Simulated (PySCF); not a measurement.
C$_{2}$H$_{6}$O$_{2}$Tl (charge +1)

The calculation's input:

```
mol = gto.M(atom='''
Tl    -0.00000    -0.28880    -0.03956
O      1.98905    -0.43201     0.20859
C      2.93165     0.07210    -0.72449
H      2.85541    -0.40286    -1.71458
H      2.90292     1.16907    -0.81137
H      3.90223    -0.21393    -0.28203
O     -1.98905    -0.43201     0.20859
C     -2.93165     0.07210    -0.72449
H     -2.85541    -0.40286    -1.71458
H     -3.90223    -0.21393    -0.28203
H     -2.90292     1.16907    -0.81137''',
    basis={'Tl': 'def2-SVP', 'O': 'def2-SVP', 'C': 'def2-SVP', 'H': 'def2-SVP'},
    ecp={'Tl': 'def2-SVP'},
    charge=1, spin=0)
mf = dft.RKS(mol, xc='PBE0')
mf.grids.atom_grid = (75, 302)  # f atoms: at least (60, 302), unpruned
mf = mf.density_fit()  # Tl def2-universal-JKFIT, O def2-universal-JKFIT, C def2-universal-JKFIT, H def2-universal-JKFIT
mf.conv_tol = 1e-09; mf.max_cycle = 55
mf.kernel(dm0)
```

Command:

```sh
OMP_NUM_THREADS=2 python run.py
```

Core potentials replace the inner electrons of Tl.

All numbers below come from RKS PBE0, Tl def2-SVP with ECP60, O def2-SVP, C def2-SVP, H def2-SVP; non-relativistic Hamiltonian with scalar-relativistic core potentials where named; density fitting (PySCF 2.14.0).

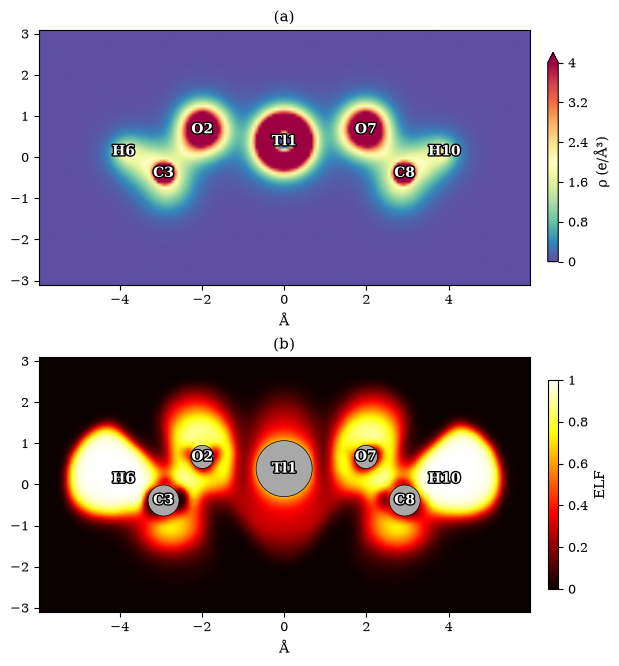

Figure 1. (a) electron density; (b) ELF on the plane of atoms Tl1, O7 and C8. Grey discs cover the atomic cores in the ELF map.

### Read the bonding off the picture.

- The section cuts through Tl, O, C and H sites.
- C–O (1.42 Å): ρ at the midpoint is about 2 e/Å³, with its minimum of 1.6 e/Å³ about 0.5 Å from C; the ELF peaks at about 0.90 between the atoms (a shared but strongly polarised pair).
- Tl–O (2.01 Å): the density is about 0.86 e/Å³ at the midpoint; the ELF peaks at about 0.75 in the valence shell of O, 0.6 Å from its nucleus, and drops to about 0.20 between the two atoms.
- C–H (1.10 Å): ρ at the midpoint is about 2 e/Å³; the ELF climbs to about 1 towards the hydrogen, as it does in any bond to H; a covalent bond by its length.
- The ELF also peaks beside O2 and O7, away from the bonds: lone-pair regions.

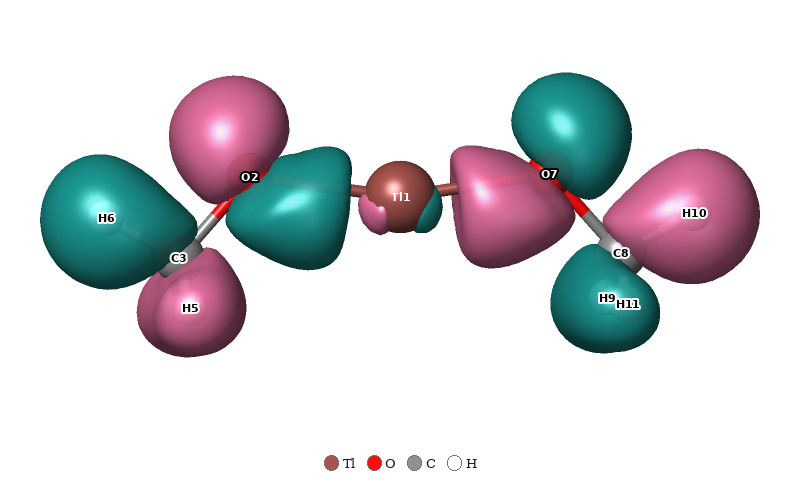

Figure 2. The HOMO−1 at ±0.08 Å⁻³ᐟ² (teal and pink are the two phases), seen across its widest extent.

### What is the character of this orbital?

By Hirshfeld shares it lies mainly on O2 (about 25 %), O7 (about 25 %), C8 (about 10 %), C3 (about 10 %), H6 (about 5 %) and H10 (about 5 %). Its energy is −13.34 eV.

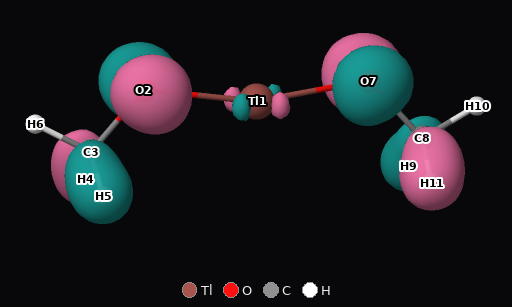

Figure 3. The HOMO at ±0.15 Å⁻³ᐟ² (teal and pink are the two phases), seen at a tilt.

### Describe this orbital and give its energy.

Its weight (Hirshfeld) is mainly on O2 (about 30 %), O7 (about 30 %), C8 (about 10 %) and C3 (about 10 %). Its energy is −13.15 eV.

Time and hardware: the PySCF run behind this (11 atoms in its input) took 24 s (wall time) on 2 threads of Arm Neoverse V2. The host was shared, so the time is rough.
